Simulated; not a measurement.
# Sn2NO2: the cost of one run

Program: an electronic-structure code. Level of theory: DFT PBE+D3(BJ), scalar-relativistic, plane waves, PAW. These are calculated values, not measurements.

3 further runs of the same task are left out: 3 set aside as unsound or not needed.

## 1. The system as given

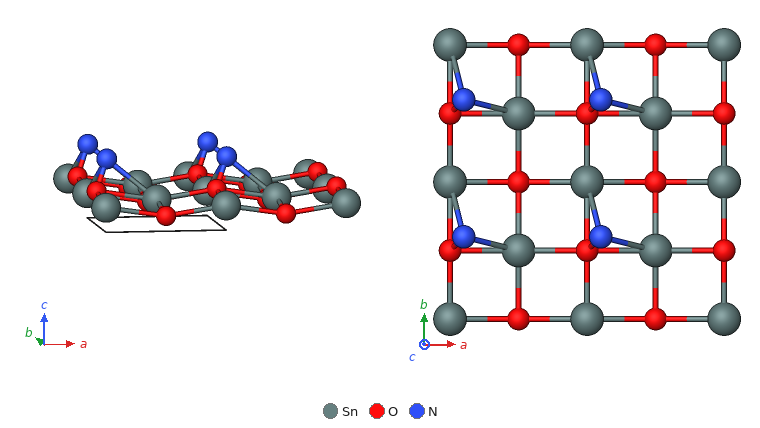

Start, viewed from the side (left, normal up) and from above (right); tin teal, oxygen red, nitrogen blue; 2×2 surface cells, with atoms on the cell's edges repeated; the outline under the slab is one cell, and the vacuum is left out.

Coordinates:

```
Sn O N
1.0
     4.72297    0.00000    0.00000
     0.00000    4.72297    0.00000
     0.00000    0.00000   16.22750
Sn O N
2 2 1
Direct
  0.00000 0.00000 0.26891
  0.50000 0.50000 0.26891
  0.00000 0.50000 0.29133
  0.50000 0.00000 0.24650
  0.10000 0.60000 0.36507
```

This is the geometry of the first run shown, built on a cell relaxed beforehand with the same method.

## 2. The scan

Atoms count from 1 in the order of the input.

N is moved over the surface cell; relaxed at each place: the height of the adsorbate's atoms; substrate rigid; the origin of the map has the adsorbate above O3.

The axes are (1) position of N5 along the first surface vector, from above O3: 10 values from 0.0 to 0.9, periodic; (2) position of N5 along the second surface vector, from above O3: 10 values from 0.0 to 0.9, periodic.

Relaxed at each point: the height of the adsorbate's atoms; substrate rigid. Points are written as (first, second).

The two vectors of the plane (Å): (4.723, 0.000, 0.000); (0.000, 4.723, 0.000).

## 3. Point (1/10, 1/10) of the map's two axes

input.yaml reads:

```yaml
crystal:
  lattice:
    - [4.7229721344, 0.0, 0.0]
    - [0.0, 4.7229721344, 0.0]
    - [0.0, 0.0, 16.2275003221]
  atoms:
    - { symbol: Sn, position: [0.0, 0.0, 0.2689108042] }
    - { symbol: Sn, position: [0.5, 0.5, 0.2689108042] }
    - { symbol: O, position: [0.0, 0.5, 0.2913264661] }
    - { symbol: O, position: [0.5, 0.0, 0.2464951422] }
    - { symbol: "N", position: [0.1, 0.6, 0.3650731236], spin: 3.0 }
basis:
  ecutwfc: 420
kpoints:
  mp_grid: { grid: [6, 6, 1] }
hamiltonian:
  xc: pbe
  pseudopotentials: { kind: paw, paw: { folder: soft_1 } }
  dispersion: d3bj
scf:
  occupations: { method: gaussian, width: 0.05 }
output:
  forces: true
  eigenvalues: true
  populations: true
magnetization:
  spin_polarized: true
relax:
  adjacent_minimum: "off"
  f_tol: 0.025
  max_steps: 16
  constraints: [{ sites: [0, 1, 2, 3] }, { sites: [4], fix: xy }]
efield:
  axis: 3
  dipole_correction: true
  ramp_width: 0.04
```

The run is started by

```sh
$ dft run input.yaml --threads 1 --pin off --max-ram 3072MiB --backend cpu --events-out ev --progress --plain --runs-dir out
```

What time and memory should one allow on 1 thread of AMD EPYC 9R45 (Zen 5), shared host?

About 46 s, with a peak of 0.67 GiB.
